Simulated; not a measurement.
# La on Pd(100): change of the work function

Aim: the work function of Pd(100) at several coverages of La (bridge site), and the dipole that each adsorbate carries.

Method: plane-wave DFT, PBE, built-in PAW.

### 1. The starting structure

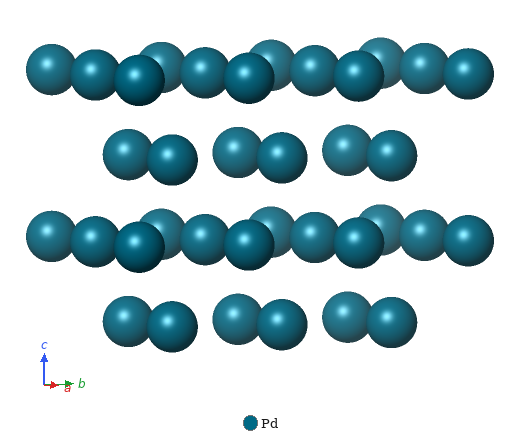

Start, viewed from the side, with the c axis up; palladium blue. 2×3×1 cells are drawn. Some periodic images of atoms are drawn too.

The cell holds 4 atoms: 4 Pd. Cell: a = 2.751 Å, b = 2.751 Å, c = 23.835 Å, α = 90.0°, β = 90.0°, γ = 90.0°. Vacuum lies along c.

### 2. The clean slab

The bare slab comes first, as the zero from which every change is counted. The two lowest layers are held at bulk places and the upper ones relax. The dipole correction removes the false field that a one-sided slab makes across the periodic vacuum, so each face gets a flat vacuum level of its own.

input.yaml

```yaml
crystal:
  lattice:
    - [2.7506453788, 0.0, 0.0]
    - [0.0, 2.7506453788, 0.0]
    - [0.0, 0.0, 23.835]
  atoms:
    - { symbol: Pd, position: [0.5, 0.5, 0.3775959723] }
    - { symbol: Pd, position: [0.0, 0.0, 0.4591986574] }
    - { symbol: Pd, position: [0.5, 0.5, 0.5408013426] }
    - { symbol: Pd, position: [0.0, 0.0, 0.6224040277] }
kpoints:
  mp_grid: { grid: [11, 11, 1] }
hamiltonian:
  xc: pbe
scf:
  occupations: { method: fermi_dirac, width: 0.1 }
  convergence: { dr2_threshold: 1.0e-08 }
efield:
  axis: 3
  dipole_correction: true
  ramp_position: 0.97
  ramp_width: 0.06
relax:
  f_tol: 0.02
  max_steps: 60
  constraints: [{ sites: [0, 1] }]
output:
  write_potential: true
  write_density: true
  volumetric_format: npy
```

Started as:

```bash
dft run input.yaml --threads 4 --pin off --max-ram 12288MiB --backend cpu --events-out ev --progress --plain --runs-dir out
```

Numbers of over 12 decimals in the logs are rounded to 6 here.

Log:

```text
Engine: dft, aarch64-unknown-linux-gnu
Pseudopotentials: kind: paw
Pseudopotential: Pd, paw, valence charge 18, recommended cutoff 420 eV (normal), Pd.paw
Functional definition: PBE
  parameter kappa = 0.804
  parameter beta = 0.066725
  exchange = pbe_x(kappa = kappa, mu = beta*pi^2/3)
  correlation = pbe_c(beta = beta)
Crystal: 4 atoms, lattice volume = 180.337 Å³
Basis set: ecut = 420 eV, 3579 PW (Γ), exchange–correlation on 40×40×320 points (8 copies of the dense FFT grid, shifted against one another)
Bands: 44, of which v1, the nominal top of the filled ones, is band 36 counted from 1 (35 counted from 0)
Symmetry: 8 space group operations
k-points: 21 of 121
Non-local potential: Pd, projectors of the file, l = 0: 2, l = 1: 2, l = 2: 2, l = 3: 1
PAW form: soft (Blöchl's): semilocal exchange-correlation on the pseudo side does not see the compensation charge
PAW one-centre angular grid: Pd, 590 points (default); XC on 64 Gauss nodes
Initial density: superposition of atomic densities (neutral atoms: chi_scale 0, normalization atom), corrected by the library's trained network
Initial wavefunctions: pseudopotential atomic-orbital guess
Functional: x = pbe(κ = 0.804, μ = 0.219515), c = pbe(β = 0.066725)
SCF iter   1: F=—  HF=-27890.100199 eV  |F-HF|=—  |Δ(HF+E_count)|=         —  Δρ=8.21e-3  dr2=7.83e-1  ethr=1.77e-3  p=0.000 e·Å  D=1.08e-13 V/Å  ΔV_dip=-0.00 eV  dr2_dipole=9.41e-8  V_vac-E_F(+/−)=4.79/4.79 eV  ⟨swp⟩=8.6  Hψ=4200  notcnv=0  defer=8
efield: sawtooth ramp at fractional position 0.9700 (set: `efield.ramp_position`, or a place that a band, a saddle search or an elastic batch's reference lends), width 0.0600; the density the first Hamiltonian is built on has a dipole p = 0.000 e·Å; the dipole correction subtracts the counter field D = 1.08e-13 V/Å, which shifts the + side's vacuum level by -0.00 eV against the − side's; the planar-averaged density in the ramp window peaks in size at 7.1e-6 e/Å³
preconditioner: auto → LDOS  [metal: Δε(μ)=0.013 eV  Ē_g=7.035 eV  σ=0.100 eV  W_gap=0.03  n_scr=28 (ndim 8)  ℏωp=17.5 eV  f_vac=0.617  D(μ)=8.06/eV (n_scr^D=72)  β→1.0]
SCF iter   2: F=—  HF=-27890.084058 eV  |F-HF|=—  |Δ(HF+E_count)|=   1.61e-2  Δρ=7.04e-3  dr2=1.29e-1  ethr=1.09e-3  p=0.000 e·Å  D=1.61e-5 V/Å  ΔV_dip=-0.00 eV  dr2_dipole=1.69e-7  V_vac-E_F(+/−)=5.14/5.14 eV  ⟨swp⟩=2.7  Hψ=1230  notcnv=0  defer=26
SCF iter   3: F=—  HF=-27890.071524 eV  |F-HF|=—  |Δ(HF+E_count)|=   1.25e-2  Δρ=2.89e-3  dr2=7.72e-2  ethr=1.80e-4  p=0.000 e·Å  D=3.33e-6 V/Å  ΔV_dip=-0.00 eV  dr2_dipole=1.22e-8  V_vac-E_F(+/−)=5.03/5.03 eV  ⟨swp⟩=2.2  Hψ=1422  notcnv=0  defer=26
SCF iter   4: F=—  HF=-27890.069106 eV  |F-HF|=—  |Δ(HF+E_count)|=   2.42e-3  Δρ=7.04e-4  dr2=1.47e-3  ethr=1.07e-4  p=0.000 e·Å  D=1.04e-6 V/Å  ΔV_dip=-0.00 eV  dr2_dipole=3.66e-9  V_vac-E_F(+/−)=5.09/5.09 eV  ⟨swp⟩=1.7  Hψ=928  notcnv=0  defer=26
SCF iter   5: F=—  HF=-27890.069467 eV  |F-HF|=—  |Δ(HF+E_count)|=   3.61e-4  Δρ=2.45e-4  dr2=9.01e-5  ethr=2.05e-6  p=0.000 e·Å  D=2.98e-6 V/Å  ΔV_dip=-0.00 eV  dr2_dipole=3.10e-9  V_vac-E_F(+/−)=5.10/5.10 eV  ⟨swp⟩=2.0  Hψ=1383  notcnv=0  defer=26
SCF iter   6: F=—  HF=-27890.069652 eV  |F-HF|=—  |Δ(HF+E_count)|=   1.85e-4  Δρ=4.93e-5  dr2=6.36e-6  ethr=1.25e-7  p=0.000 e·Å  D=2.56e-7 V/Å  ΔV_dip=-0.00 eV  dr2_dipole=1.05e-10  V_vac-E_F(+/−)=5.09/5.09 eV  ⟨swp⟩=2.0  Hψ=1394  notcnv=0  defer=26
SCF iter   7: F=—  HF=-27890.069653 eV  |F-HF|=—  |Δ(HF+E_count)|=   6.59e-7  Δρ=2.18e-5  dr2=1.13e-6  ethr=8.83e-9  p=0.000 e·Å  D=2.07e-7 V/Å  ΔV_dip=-0.00 eV  dr2_dipole=4.90e-12  V_vac-E_F(+/−)=5.09/5.09 eV  ⟨swp⟩=2.8  Hψ=1609  notcnv=0  defer=26
SCF iter   8: F=—  HF=-27890.069653 eV  |F-HF|=—  |Δ(HF+E_count)|=   2.72e-7  Δρ=7.13e-6  dr2=1.40e-7  ethr=1.57e-9  p=0.000 e·Å  D=7.15e-8 V/Å  ΔV_dip=-0.00 eV  dr2_dipole=3.57e-13  V_vac-E_F(+/−)=5.09/5.09 eV  ⟨swp⟩=2.5  Hψ=1586  notcnv=0  defer=26
SCF iter   9: F=—  HF=-27890.069653 eV  |F-HF|=—  |Δ(HF+E_count)|=   1.32e-7  Δρ=2.66e-6  dr2=1.07e-8  ethr=1.94e-10  p=-0.000 e·Å  D=-2.17e-8 V/Å  ΔV_dip=0.00 eV  dr2_dipole=4.96e-13  V_vac-E_F(+/−)=5.09/5.09 eV  ⟨swp⟩=2.1  Hψ=1357  notcnv=0  defer=26
SCF iter  10: F=-27890.069653 eV  HF=-27890.069653 eV  |F-HF|=1.04e-8  |Δ(HF+E_count)|=   7.48e-8  Δρ=6.03e-7  dr2=5.84e-10  ethr=1.39e-11  p=-0.000 e·Å  D=-3.41e-9 V/Å  ΔV_dip=0.00 eV  dr2_dipole=1.19e-13  V_vac-E_F(+/−)=5.09/5.09 eV  ⟨swp⟩=9.1  Hψ=6022  notcnv=0
SCF 1 converged in 10 iterations: F = -27890.069653 eV  dr2 = 5.84e-10
  greatest PAW one-centre occupation: 0.999 electrons in one spin orbital (limit 2), on the Pd atom at site 3 (counted from 0), in its partial waves of l = 0
relax step   1: F+E_penalty+E_count = -27890.06965335 eV  Δ(F+E_penalty+E_count) = +0.000e0 eV  max|allowed force component| = 2.005e-1 eV/Å  Δτ_max = 0.0000 Å  (10 SCF iters, accepted)
Initial density: handed on by an earlier stage of this run
Initial wavefunctions: those handed on with the density
iter 1 solved again at ethr=1.93e-4 eV; its pass at ethr=3.10e-3 eV (dr2=1.39e-1 eV) is discarded
SCF iter   1: F=—  HF=-27890.110763 eV  |F-HF|=—  |Δ(HF+E_count)|=         —  Δρ=8.18e-3  dr2=1.58e-1  ethr=1.93e-4  p=-0.000 e·Å  D=-2.79e-7 V/Å  ΔV_dip=0.00 eV  dr2_dipole=7.53e-3  V_vac-E_F(+/−)=5.12/5.12 eV  ⟨swp⟩=2.0  Hψ=3630  notcnv=0  defer=25
efield: sawtooth ramp at fractional position 0.9700 (set: `efield.ramp_position`, or a place that a band, a saddle search or an elastic batch's reference lends), width 0.0600; the density the first Hamiltonian is built on has a dipole p = -0.000 e·Å; the dipole correction subtracts the counter field D = -2.79e-7 V/Å, which shifts the + side's vacuum level by +0.00 eV against the − side's; the planar-averaged density in the ramp window peaks in size at 2.3e-6 e/Å³
eigensolver tolerance schedule calibrated: the retry pair's looser diagonalisation under-reported the residual by θ = 0.12 (0.10/decade); ethr = c·dr2/N_el runs at the constant in force after the calibration composes with the one it found (an armed cap, an earlier calibration), c = 9.5e-2
preconditioner: auto → LDOS  [metal: Δε(μ)=0.018 eV  Ē_g=7.176 eV  σ=0.100 eV  W_gap=0.05  n_scr=28 (ndim 8)  ℏωp=17.5 eV  f_vac=0.612  D(μ)=8.11/eV (n_scr^D=72)  β→1.0]
SCF iter   2: F=—  HF=-27890.114999 eV  |F-HF|=—  |Δ(HF+E_count)|=   4.24e-3  Δρ=6.17e-3  dr2=1.85e-1  ethr=1.93e-4  p=0.010 e·Å  D=9.68e-3 V/Å  ΔV_dip=-0.23 eV  dr2_dipole=2.68e-2  V_vac-E_F(+/−)=4.87/5.10 eV  ⟨swp⟩=2.6  Hψ=1712  notcnv=0  defer=25
[...]
SCF iter   8: F=—  HF=-27890.081324 eV  |F-HF|=—  |Δ(HF+E_count)|=   1.51e-5  Δρ=2.36e-5  dr2=3.51e-6  ethr=2.11e-8  p=-0.000 e·Å  D=-1.80e-4 V/Å  ΔV_dip=0.00 eV  dr2_dipole=6.78e-8  V_vac-E_F(+/−)=5.11/5.10 eV  ⟨swp⟩=1.6  Hψ=960  notcnv=0  defer=26
SCF iter   9: F=—  HF=-27890.081327 eV  |F-HF|=—  |Δ(HF+E_count)|=   3.82e-6  Δρ=7.43e-6  dr2=2.66e-7  ethr=4.66e-9  p=-0.000 e·Å  D=-1.86e-4 V/Å  ΔV_dip=0.00 eV  dr2_dipole=7.70e-9  V_vac-E_F(+/−)=5.11/5.10 eV  ⟨swp⟩=1.7  Hψ=1059  notcnv=0  defer=26
SCF iter  10: F=—  HF=-27890.081328 eV  |F-HF|=—  |Δ(HF+E_count)|=   2.53e-7  Δρ=2.37e-6  dr2=3.82e-8  ethr=3.52e-10  p=-0.000 e·Å  D=-1.85e-4 V/Å  ΔV_dip=0.00 eV  dr2_dipole=1.97e-9  V_vac-E_F(+/−)=5.11/5.10 eV  ⟨swp⟩=1.9  Hψ=1214  notcnv=0  defer=26
SCF iter  11: F=-27890.081328 eV  HF=-27890.081328 eV  |F-HF|=3.00e-9  |Δ(HF+E_count)|=   2.81e-8  Δρ=1.00e-6  dr2=3.92e-9  ethr=1.33e-11  p=-0.000 e·Å  D=-1.84e-4 V/Å  ΔV_dip=0.00 eV  dr2_dipole=1.41e-11  V_vac-E_F(+/−)=5.11/5.10 eV  ⟨swp⟩=9.3  Hψ=6082  notcnv=0
SCF 2 converged in 11 iterations: F = -27890.081328 eV  dr2 = 3.92e-9
  greatest PAW one-centre occupation: 0.999 electrons in one spin orbital (limit 2), on the Pd atom at site 0 (counted from 0), in its partial waves of l = 0
relax step   2: F+E_penalty+E_count = -27890.08132776 eV  Δ(F+E_penalty+E_count) = -1.167e-2 eV  max|allowed force component| = 6.613e-2 eV/Å  Δτ_max = 0.1300 Å  (11 SCF iters, accepted)
SCF iter   1: F=—  HF=-27890.084827 eV  |F-HF|=—  |Δ(HF+E_count)|=         —  Δρ=2.33e-3  dr2=2.70e-2  ethr=1.35e-4  p=-0.000 e·Å  D=-1.84e-4 V/Å  ΔV_dip=0.00 eV  dr2_dipole=5.22e-3  V_vac-E_F(+/−)=5.10/5.09 eV  ⟨swp⟩=3.2  Hψ=1970  notcnv=0  defer=26
efield: sawtooth ramp at fractional position 0.9700 (set: `efield.ramp_position`, or a place that a band, a saddle search or an elastic batch's reference lends), width 0.0600; the density the first Hamiltonian is built on has a dipole p = -0.000 e·Å; the dipole correction subtracts the counter field D = -1.84e-4 V/Å, which shifts the + side's vacuum level by +0.00 eV against the − side's; the planar-averaged density in the ramp window peaks in size at 9.5e-7 e/Å³
preconditioner: auto → LDOS  [metal: Δε(μ)=0.006 eV  Ē_g=7.143 eV  σ=0.100 eV  W_gap=0.01  n_scr=28 (ndim 8)  ℏωp=17.5 eV  f_vac=0.612  D(μ)=8.11/eV (n_scr^D=72)  β→1.0]
SCF iter   2: F=—  HF=-27890.084505 eV  |F-HF|=—  |Δ(HF+E_count)|=   3.22e-4  Δρ=1.57e-3  dr2=1.23e-2  ethr=3.75e-5  p=-0.002 e·Å  D=-2.28e-3 V/Å  ΔV_dip=0.05 eV  dr2_dipole=1.91e-3  V_vac-E_F(+/−)=5.16/5.10 eV  ⟨swp⟩=2.0  Hψ=1605  notcnv=0  defer=26
SCF iter   3: F=—  HF=-27890.082618 eV  |F-HF|=—  |Δ(HF+E_count)|=   1.89e-3  Δρ=5.35e-4  dr2=1.42e-3  ethr=1.71e-5  p=0.000 e·Å  D=1.73e-4 V/Å  ΔV_dip=-0.00 eV  dr2_dipole=1.44e-4  V_vac-E_F(+/−)=5.10/5.10 eV  ⟨swp⟩=2.0  Hψ=1401  notcnv=0  defer=26
SCF iter   4: F=—  HF=-27890.082462 eV  |F-HF|=—  |Δ(HF+E_count)|=   1.56e-4  Δρ=1.64e-4  dr2=7.29e-5  ethr=1.97e-6  p=-0.000 e·Å  D=-4.63e-5 V/Å  ΔV_dip=0.00 eV  dr2_dipole=8.33e-6  V_vac-E_F(+/−)=5.10/5.10 eV  ⟨swp⟩=2.0  Hψ=1289  notcnv=0  defer=26
SCF iter   5: F=—  HF=-27890.082513 eV  |F-HF|=—  |Δ(HF+E_count)|=   5.10e-5  Δρ=3.43e-5  dr2=8.78e-6  ethr=1.01e-7  p=-0.000 e·Å  D=-1.04e-4 V/Å  ΔV_dip=0.00 eV  dr2_dipole=2.83e-6  V_vac-E_F(+/−)=5.10/5.10 eV  ⟨swp⟩=2.6  Hψ=1489  notcnv=0  defer=26
SCF iter   6: F=—  HF=-27890.082511 eV  |F-HF|=—  |Δ(HF+E_count)|=   2.35e-6  Δρ=1.63e-5  dr2=6.87e-7  ethr=1.22e-8  p=-0.000 e·Å  D=-1.01e-4 V/Å  ΔV_dip=0.00 eV  dr2_dipole=5.16e-8  V_vac-E_F(+/−)=5.10/5.10 eV  ⟨swp⟩=1.5  Hψ=1017  notcnv=0  defer=26
SCF iter   7: F=—  HF=-27890.082511 eV  |F-HF|=—  |Δ(HF+E_count)|=   5.42e-7  Δρ=8.26e-6  dr2=2.47e-7  ethr=9.54e-10  p=-0.000 e·Å  D=-1.19e-4 V/Å  ΔV_dip=0.00 eV  dr2_dipole=1.59e-9  V_vac-E_F(+/−)=5.10/5.10 eV  ⟨swp⟩=1.7  Hψ=1075  notcnv=0  defer=26
SCF iter   8: F=—  HF=-27890.082511 eV  |F-HF|=—  |Δ(HF+E_count)|=   1.20e-8  Δρ=3.59e-6  dr2=7.74e-8  ethr=3.44e-10  p=-0.000 e·Å  D=-1.33e-4 V/Å  ΔV_dip=0.00 eV  dr2_dipole=5.05e-10  V_vac-E_F(+/−)=5.10/5.10 eV  ⟨swp⟩=1.1  Hψ=904  notcnv=0  defer=26
SCF iter   9: F=-27890.082511 eV  HF=-27890.082511 eV  |F-HF|=1.42e-8  |Δ(HF+E_count)|=   2.15e-8  Δρ=1.75e-6  dr2=8.26e-9  ethr=1.39e-11  p=-0.000 e·Å  D=-1.33e-4 V/Å  ΔV_dip=0.00 eV  dr2_dipole=1.51e-11  V_vac-E_F(+/−)=5.10/5.10 eV  ⟨swp⟩=8.2  Hψ=6325  notcnv=0
SCF 3 converged in 9 iterations: F = -27890.082511 eV  dr2 = 8.26e-9
relax step   3: F+E_penalty+E_count = -27890.08251139 eV  Δ(F+E_penalty+E_count) = -1.184e-3 eV  max|allowed force component| = 2.316e-3 eV/Å  Δτ_max = 0.0327 Å  (9 SCF iters, accepted)
NSCF: frozen V_eff on 21 k-points
the band table was solved once a step of the walk had ended and its energy, with any forces and stress, was formed, with the checks that follow a solve (5162 applications of the Hamiltonian). They found nothing against the state; the energy, forces and stress were not computed again (output.eigenvalues in the input reference)
WARN: The input density's exchange-correlation potential varies sharply where the density is thin. Do not read a vacuum level from v_tot or v_xc, or from such a field of the output density. On a cell that repeats whose density bears no net charge and no dipole along the vacuum's axis use v_es (v_loc + v_h of the components); under efield.dipole_correction with no amplitude use v_es + v_field, which holds any external [...]
SCF converged after 9 iterations
Free energy (F): -27890.082511 eV
Harris-Foulkes:  -27890.082511 eV  (|F-HF|=1.42e-8)
Internal energy: -27889.825125 eV  (E = F + TS)
E sigma→0 (E₀):  -27889.953818 eV
Entropy (-TS):   -0.257386 eV (-64.347 meV/atom)
Fermi energy:    3.056890 eV
Dipole field:    D = -0.000128 V/Å  (p = -0.000127 e·Å, saw-weighted, corrected)
Work function:   Φ+ = 5.1043 eV   Φ− = 5.1013 eV
Levels:          The Fermi level and band energies are counted from a zero that moves with the ramp; work functions are not
--- Per-component energies (eV) ---
  E_band       = -1731.108540
  E_kinetic    = 2053.375063
  E_local      = -119246.367240  (includes V_loc(G=0)·N_el)
  E_nonlocal   = 870.754065
  E_hartree    = 58376.764909
  E_xc         = -671.926310
  E_vxc        = -842.552198  (∫ρ·V_xc dr)
  E_paw        = -15002.313891  (= ΣΔE_a)
  E_vpaw       = -1319.837397  (= ΣTr[D̂ρ^β])
  E_aug_tail   = 0.000880  (compensation charges beyond the density's cutoff)
  E_efield     = 0.000000  (sawtooth field / dipole correction)
  E_vefield    = 0.000362  (∫n·V_field dr)
  E_ewald      = 45729.887397
  E_smearing   = -0.257386  (= −TS)
  E_closure    = -0.000000  (closes the sum)
  Σ components = -27890.082511   (vs F -27890.082511, Δ=0.00e0)
--- Forces (eV/Å), atoms counted from 1 ---
  atom   1  Pd    -0.00000000     0.00000000    -0.18792898
  atom   2  Pd     0.00000000     0.00000000     0.18365842
  atom   3  Pd     0.00000000     0.00000000     0.00231618
  atom   4  Pd     0.00000000     0.00000000     0.00198807
  max |Σ_I F_I| component: 3.37e-5 eV/Å
--- Band table (eV; the first three rows and the last of 21) ---
  k-point 0: bands = [... 32 lower, 2.4691, 2.5271, 2.5271, 2.9198, 3.0495, 3.1533, 3.1533, 4.1603, ... 4 higher]
  k-point 1: bands = [... 32 lower, 2.2537, 2.2677, 2.7047, 2.7875, 2.9094, 2.9680, 3.1910, 4.5967, ... 4 higher]
  k-point 2: bands = [... 32 lower, 1.9790, 2.1076, 2.5826, 2.6164, 2.9631, 3.1693, 3.2981, 5.4608, ... 4 higher]
  k-point 20: bands = [... 32 lower, 3.2075, 3.2851, 3.5512, 3.6043, 7.0416, 7.8978, 9.1471, 10.0848, ... 4 higher]
--- Relaxed structure (3 steps of the walk, 3 accepted, 0 SCFs on fresh bases) ---
  F+E_penalty+E_count = -27890.08251139 eV   max|allowed force component| = 2.316e-3 eV/Å
  atoms:
    - { symbol: Pd, position: [0.5, 0.5, 0.377596] }
    - { symbol: Pd, position: [0.0, 0.0, 0.459199] }
    - { symbol: Pd, position: [0.5, 0.5, 0.543317] }
    - { symbol: Pd, position: [0, 0.0, 0.626484] }
```

Run time: 16 s. Hardware: 4 threads of Arm Neoverse V1, shared host; peak memory 0.5 GiB.

Step by step:

```tsv
step	energy less that of the first step (eV)	largest force component (eV/Å)
1	0.0000	0.2005
2	-0.0117	0.0661
3	-0.0129	0.0023
```

The run keeps the 8 symmetry operations that it works with, so distortions that break them were not tested.

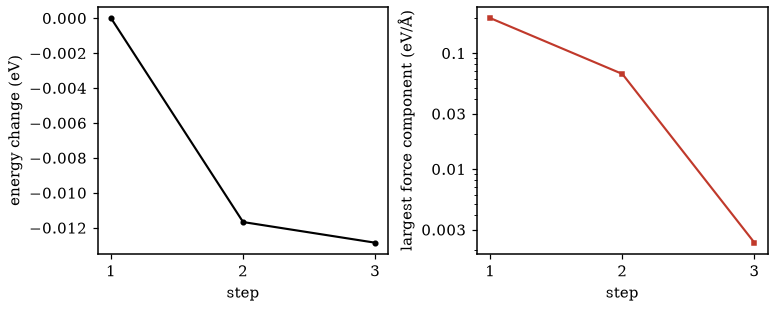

Energy and largest force along the relaxation.

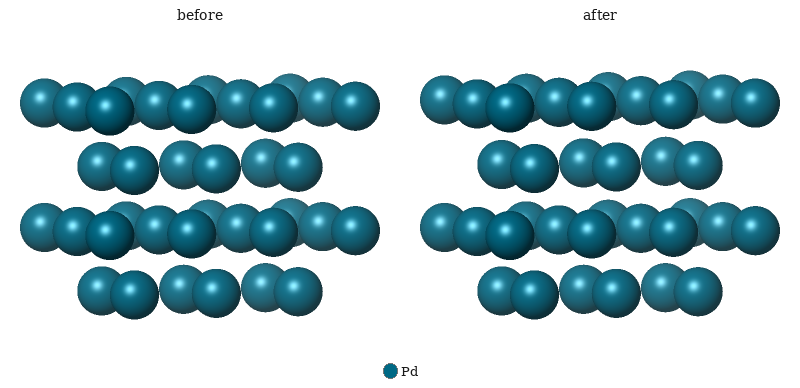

Before and after, at one scale.

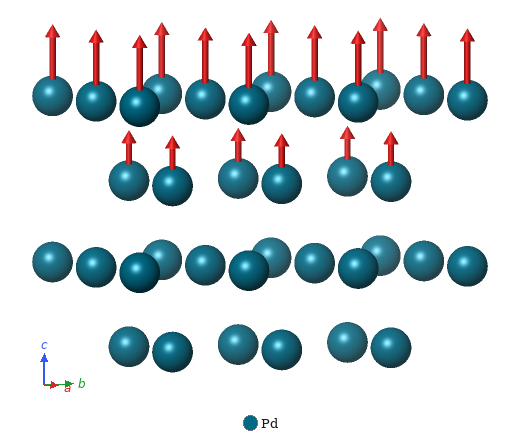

Displacements in the relaxation, exaggerated; the longest in the cell stands for 0.10 Å. 2×3×1 cells are drawn. Some periodic images of atoms are drawn too.

The atoms that moved most (Å):

```tsv
atom	dx	dy	dz	length
Pd4	0.000	0.000	0.097	0.097
Pd3	0.000	0.000	0.060	0.060
```

Final coordinates:

```cif
data_structure
_symmetry_space_group_name_H-M 'P 1'
_symmetry_Int_Tables_number 1
_cell_length_a 2.7506
_cell_length_b 2.7506
_cell_length_c 23.8350
_cell_angle_alpha 90.000
_cell_angle_beta 90.000
_cell_angle_gamma 90.000
_cell_volume 180.34
loop_
_atom_site_label
_atom_site_type_symbol
_atom_site_fract_x
_atom_site_fract_y
_atom_site_fract_z
_atom_site_occupancy
Pd1 Pd 0.50000 0.50000 0.37760 1
Pd2 Pd 0.00000 0.00000 0.45920 1
Pd3 Pd 0.50000 0.50000 0.54332 1
Pd4 Pd 0.00000 0.00000 0.62648 1
```

This step gave:

```
energy at zero smearing   : -27889.9538 eV
work function, upper face : 5.104 eV
dipole along the normal   : -1.27e-4 e·Å
```

Running mean over 1.945 Å of the planar mean; the ramp of the sawtooth is left out. Table of electron's electrostatic potential energy less the Fermi level by z:

```tsv
z (Å)	electron's electrostatic potential energy less the Fermi level (eV)
3	5.10
4	5.10
5	5.10
6	5.06
7	4.54
8	-1.67
9	-8.07
10	-8.46
11	-8.49
12	-8.02
13	-8.43
14	-8.05
15	-7.89
16	-0.965
17	4.64
18	5.07
19	5.10
20	5.10
```

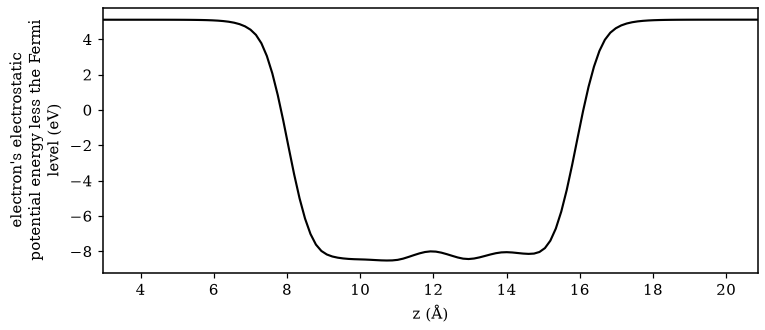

Electron's electrostatic potential energy less the Fermi level against z.

The relaxation took 3 steps and lowered the energy by 0.013 eV; the largest force on the free atoms ends at 0.0023 eV/Å.

The work function of the upper face is 5.10 eV.

(Part 1 of 5 ends here.)

[Logs are printed without paths, hosts, clocks, repeated set-up lines and the standing remarks that a program may print on its own settings, such as how far it seeks lower states.]

[Hosts, paths, dates, database ids (printed as entryN), source tags and the programs' standing remarks are cut or masked in the printed files.]

[Maps of the electrostatic potential energy from the program leave out the sawtooth potential of an applied field or a dipole correction, so their vacuum need not be flat; planar profiles and work functions include it.]
